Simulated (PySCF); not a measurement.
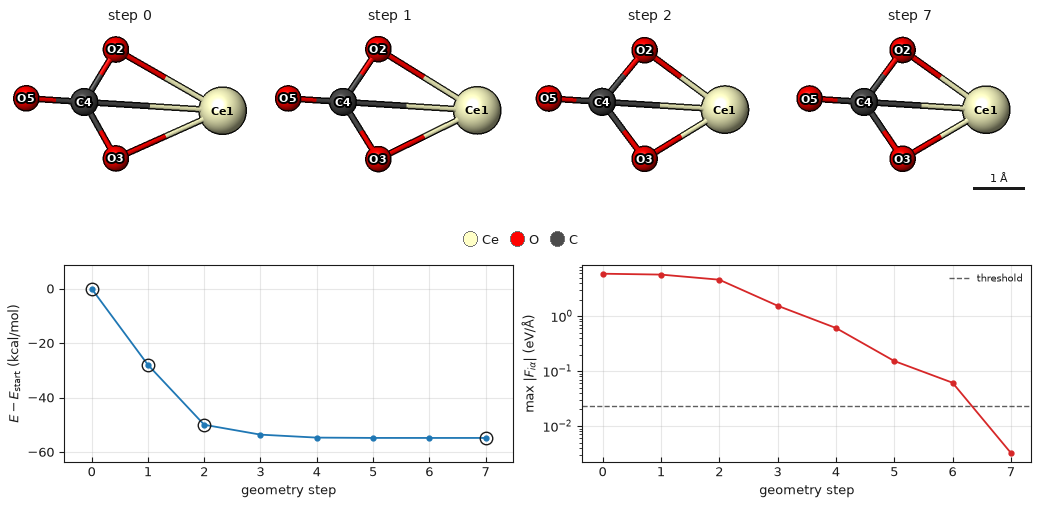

Frames of a relaxation of CeCO3 (charge +1), marked on the history of the run. A ball-and-stick model, seen at a tilt.

Method: RKS PBE0, Ce lcecp-1-SVP with ECP47, O def2-SVP, C def2-SVP; non-relativistic Hamiltonian with scalar-relativistic core potentials; density fitting in PySCF 2.14.0. (symmetry kept (C2v))

### What happens along the run?

Ce1 moves most after the best rigid fit: 0.35 Å. By element the largest moves are Ce 0.35 Å, O 0.14 Å, C 0.01 Å. Near-neighbour distances that change, for instance: Ce1–O2 2.548 → 2.110 Å, Ce1–C4 2.978 → 2.631 Å, O2–C4 1.293 → 1.376 Å, C4–O5 1.250 → 1.174 Å. Bond angles that change, for instance: O2–Ce1–O3 51.2° → 62.7°, O2–C4–O3 116.6° → 105.9°, O2–Ce1–C4 25.6° → 31.4°. The energy falls by 54.8 kcal/mol in 7 geometry steps. The largest force component goes from 5.9 to 0.0032 eV/Å. From step 0 to 1: Ce1 moves most (0.12 Å), energy −28.0 kcal/mol. From step 1 to 2: Ce1 moves most (0.26 Å), energy −22.0 kcal/mol. From step 2 to 7: O and C atoms move most (0.04 Å), energy −4.84 kcal/mol.

```tsv
step	E − E(0), kcal/mol	largest force component, eV/Å
0	0.00	5.9216
1	-27.98	5.7072
2	-50.00	4.6077
3	-53.62	1.5477
4	-54.72	0.6092
5	-54.83	0.1526
6	-54.84	0.0614
7	-54.84	0.0032
```
